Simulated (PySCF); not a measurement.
**Run report: C$_{3}$H$_{9}$BO$_{2}$Si, NMR shielding calculation**

System: C$_{3}$H$_{9}$BO$_{2}$Si.
Method: GIAO wB97X/def2-SVPD NMR shielding, non-relativistic, gas phase (PySCF 2.14.0).

The geometry comes from this level: GFN2-xTB. It belongs to a series of runs on one base structure; here: wB97X/def2-SVPD; grid level 3; aux def2-universal-jkfit. Figures and captions count atoms from 1; the log counts them from 0 in places.

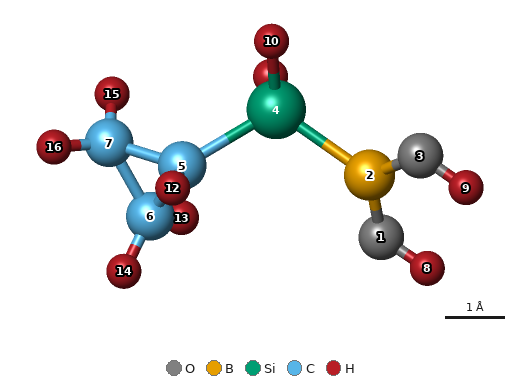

**Figure 1.** The structure as given in the input (ball-and-stick view, seen at a tilt; atoms are numbered from 1 in the order of the input).

## Results in brief

| quantity | value |
| --- | --- |
| outcome | converged |
| total energy | −584.231739 hartree |
| HOMO | −10.12 eV |
| LUMO | 1.43 eV |
| dipole moment | 3.29 D |
| isotropic shielding, O | 217.3 to 221.0 ppm |
| isotropic shielding, B | 80.5 ppm |
| isotropic shielding, Si | 473.7 ppm |
| isotropic shielding, C | 193.7 to 205.6 ppm |
| isotropic shielding, H | 27.8 to 32.4 ppm |
| hardware | 1 CPU thread, shared host |
| wall time | 57 s |
| peak memory | 1 GiB |

Settings chosen away from the usual ones: wB97X/def2-SVPD; grid level 3; aux def2-universal-jkfit.

## Input file
```
{"job": {"kind": "nmr", "xc": "wB97X", "basis": "def2-SVPD", "pop": false, "scf": {"aux": "def2-universal-jkfit"}, "grid": 3}, "charge": 0, "multiplicity": 1}
O      2.057778    -1.461969    -0.645669
B      2.104676    -0.233832    -0.075650
O      3.202025     0.213416     0.582310
Si     0.540199     0.957879    -0.224930
C     -1.004390     0.236037     0.604639
C     -1.835126    -0.788041    -0.117141
C     -2.377177     0.584303     0.106019
H      2.831525    -2.026734    -0.569856
H      3.963431    -0.370744     0.641913
H      0.729903     2.293499     0.374760
H      0.142152     1.229355    -1.623461
H     -0.936701     0.087895     1.677512
H     -1.545160    -1.061990    -1.120037
H     -2.255166    -1.607265     0.449004
H     -2.453909     1.244851    -0.743393
H     -3.171659     0.712285     0.826855
```

The first line tells a small driver script what to run in PySCF; the rest is the geometry in Å.

Run as:
```bash
OMP_NUM_THREADS=1 python <driver script> task.json out
```

## Log
```
final grid: 192016 points
cycle   1  E = -584.0991517159  dE =  1.131e+00  |g| = 7.931e-01  |ddm| = 5.408e+00
cycle   2  E = -584.1254159497  dE = -2.626e-02  |g| = 7.806e-01  |ddm| = 1.697e+00
cycle   3  E = -584.2309106326  dE = -1.055e-01  |g| = 4.732e-02  |ddm| = 7.219e-01
cycle   4  E = -584.2316663667  dE = -7.557e-04  |g| = 1.382e-02  |ddm| = 1.460e-01
cycle   5  E = -584.2317311733  dE = -6.481e-05  |g| = 4.805e-03  |ddm| = 4.264e-02
cycle   6  E = -584.2317385364  dE = -7.363e-06  |g| = 1.405e-03  |ddm| = 1.103e-02
cycle   7  E = -584.2317394460  dE = -9.096e-07  |g| = 2.617e-04  |ddm| = 4.367e-03
cycle   8  E = -584.2317394868  dE = -4.088e-08  |g| = 1.341e-04  |ddm| = 9.790e-04
cycle   9  E = -584.2317394931  dE = -6.232e-09  |g| = 3.760e-05  |ddm| = 3.682e-04
cycle  10  E = -584.2317394935  dE = -4.359e-10  |g| = 1.611e-05  |ddm| = 9.191e-05
converged SCF energy = -584.2317394935

GIAO shielding tensors (ppm)
atom      isotropic    diamagn.    paramagn.     s11        s22        s33       span
  0 O      220.995     378.139    -157.144    129.896    263.648    269.443    139.547
  1 B       80.467     194.770    -114.303     60.807     76.686    103.908     43.101
  2 O      217.302     377.251    -159.950    127.049    260.503    264.352    137.303
  3 Si     473.660     879.614    -405.954    448.034    450.057    522.888     74.854
  4 C      205.624     224.540     -18.916    179.114    201.062    236.695     57.581
  5 C      194.941     218.069     -23.128    167.315    191.348    226.159     58.844
  6 C      193.689     224.315     -30.626    165.241    190.565    225.260     60.020
  7 H       28.439      32.573      -4.134     23.294     23.511     38.511     15.217
  8 H       28.463      30.951      -2.488     23.353     23.654     38.382     15.030
  9 H       27.814      29.185      -1.371     23.921     26.373     33.150      9.229
 10 H       28.761      30.352      -1.591     25.408     27.613     33.261      7.853
 11 H       32.369      33.893      -1.524     25.440     28.691     42.976     17.536
 12 H       31.706      28.561       3.146     25.931     28.720     40.469     14.538
 13 H       31.374      30.043       1.331     25.826     26.692     41.605     15.779
 14 H       31.795      30.176       1.620     25.502     29.021     40.863     15.360
 15 H       31.337      31.760      -0.423     25.457     26.810     41.745     16.288
```

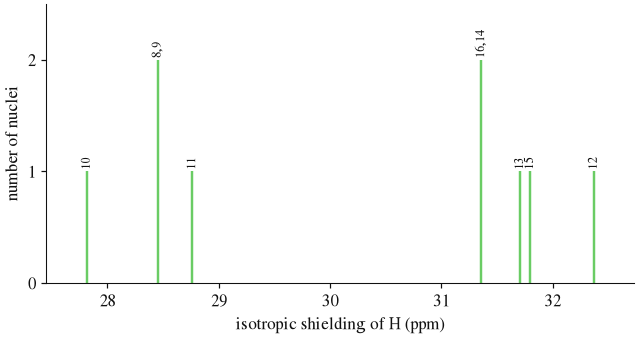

**Figure 2.** Isotropic shieldings of the hydrogen nuclei in this fixed geometry, labelled by atom number; shielding grows to the right, so chemical shift grows to the left. The least shielded is H10 (27.8 ppm), the most shielded H12 (32.4 ppm).

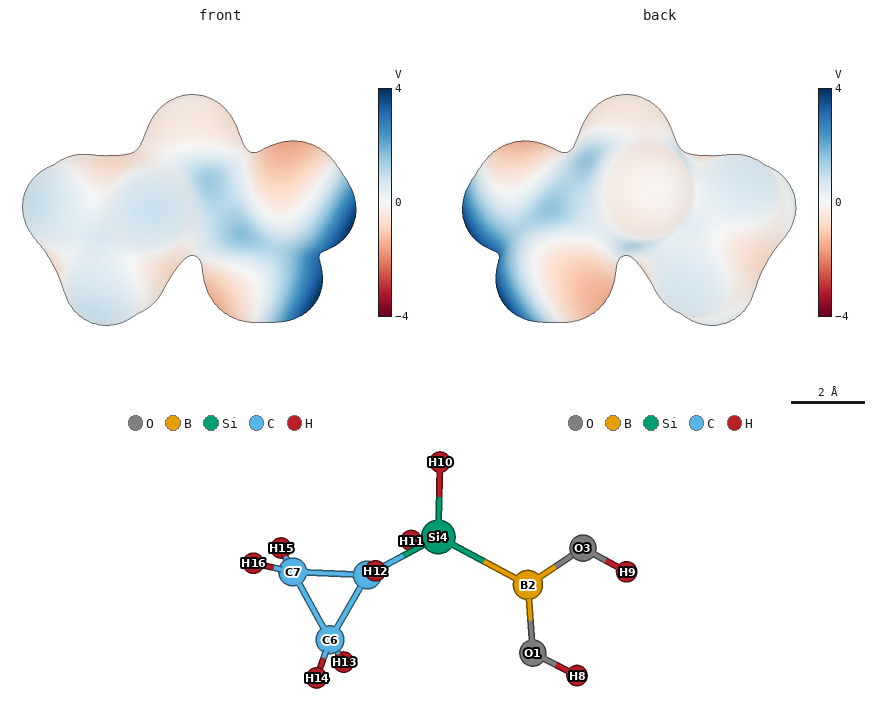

**Figure 3.** The electrostatic potential painted on the density surface at 0.004 e/bohr³, seen face on and from behind; red is negative and blue positive. The bare structure is drawn below in the same view. A positive charge is drawn to the negative regions and a negative charge to the positive ones. Its dipole moment is 3.29 D.

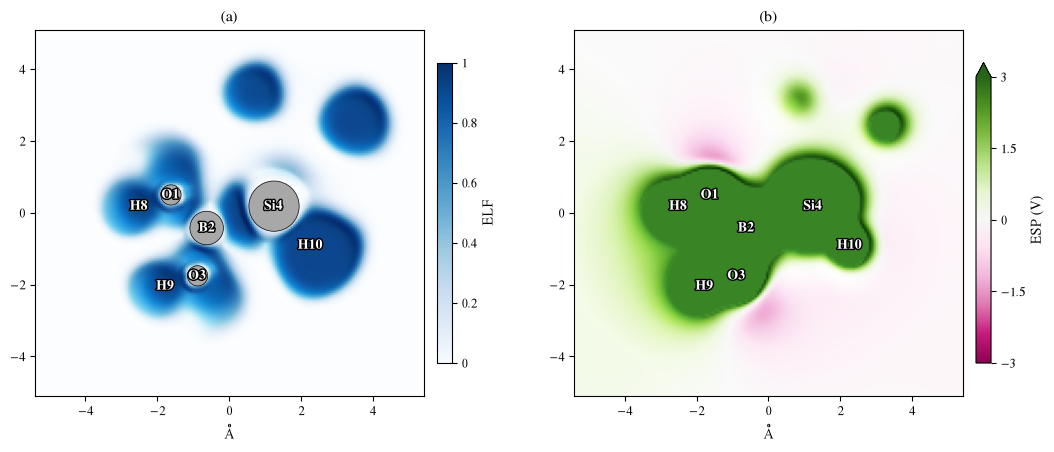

**Figure 4.** (a) electron localisation function; (b) electrostatic potential on the plane of atoms B2, O3 and H9. Grey discs, where drawn, cover atomic cores. B–O (1.35 Å): the ELF peaks at about 0.90 between the atoms (a shared but strongly polarised pair). Si–H (1.48 Å): the ELF climbs to about 1 towards the hydrogen.

Hardware used: one thread of Arm Neoverse V1. The machine was shared with other jobs.
